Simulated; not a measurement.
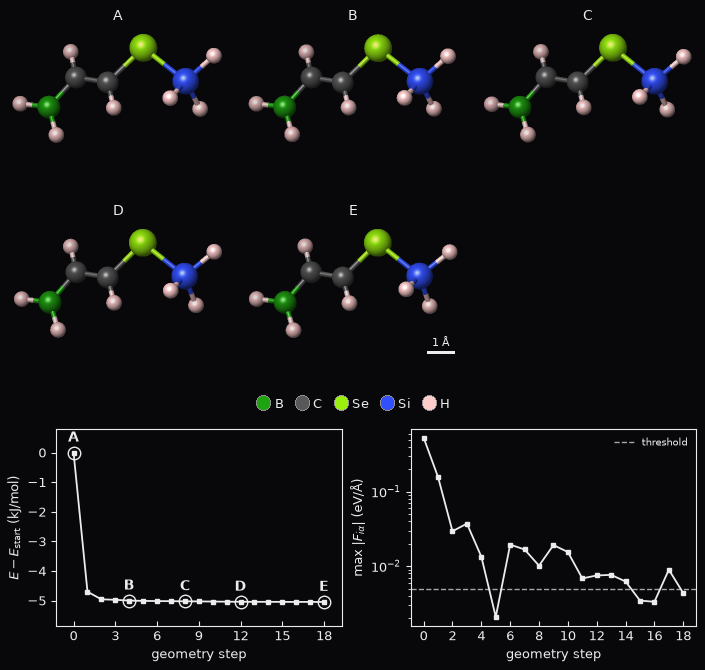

Frames of a relaxation of C$_{2}$H$_{7}$BSeSi, marked on the history of the run. Style: ball-and-stick. Shown from a free direction.

The start comes from PBE-D4/def2-SVP.

These are results of an electronic-structure code, RKS PBE0-D4/def2-TZVP, not measurements.

Input
```yaml
crystal:
  periodic: [false, false, false]
  atoms:
    - {symbol: B, position_ang: [-0.801680, 1.997894, 1.817360]}
    - {symbol: C, position_ang: [-0.862081, 0.497233, 1.513825]}
    - {symbol: C, position_ang: [-0.260938, 0.014059, 0.385623]}
    - {symbol: Se, position_ang: [-0.282500, -1.810036, -0.129090]}
    - {symbol: Si, position_ang: [1.035855, -1.624592, -2.020971]}
    - {symbol: H, position_ang: [-1.331398, 2.467903, 2.808095]}
    - {symbol: H, position_ang: [-0.209141, 2.737228, 1.047723]}
    - {symbol: H, position_ang: [-1.380719, -0.219743, 2.176734]}
    - {symbol: H, position_ang: [0.266129, 0.705138, -0.296394]}
    - {symbol: H, position_ang: [0.508149, -0.527166, -2.901222]}
    - {symbol: H, position_ang: [2.466865, -1.336637, -1.664398]}
    - {symbol: H, position_ang: [0.928560, -2.956381, -2.703284]}
basis:
  gaussian: {orbitals: def2-TZVP}
hamiltonian: {xc: pbe0, dispersion: d4}
relax: {f_tol: 0.005, max_steps: 150}
```

Command:
```bash
dft run in.yaml --threads 4 --pin off --events-out ev --progress --plain --max-ram 10444MiB
```

> What happens along the run?

The energy falls by 5.04 kJ/mol in 18 geometry steps. Largest force component: 0.53 eV/Å at the start, 0.0043 eV/Å at the end. The forces were under the threshold at step 5 (counted from 0), but the run went on from there. The largest move after the best rigid fit is that of H11, 0.23 Å. Largest moves by element: H 0.23 Å, B 0.05 Å, Se 0.05 Å, Si 0.04 Å, C 0.04 Å. Near-neighbour distances that change, for instance: Se4–Si5 2.313 → 2.285 Å, C2–C3 1.367 → 1.345 Å, B1–H6 1.218 → 1.197 Å, Si5–H10 1.503 → 1.484 Å. The run took 97 s on 4 threads of Arm Neoverse V2, with other jobs on the host. From step 0 to 4: H6 moves most (0.05 Å), energy −5.00 kJ/mol. From step 4 to 8: H11 moves most (0.07 Å), energy −0.02 kJ/mol. From step 8 to 12: H10 moves most (0.07 Å), energy −0.02 kJ/mol. From step 12 to 18: H atoms move most (0.07 Å), energy −0.01 kJ/mol.
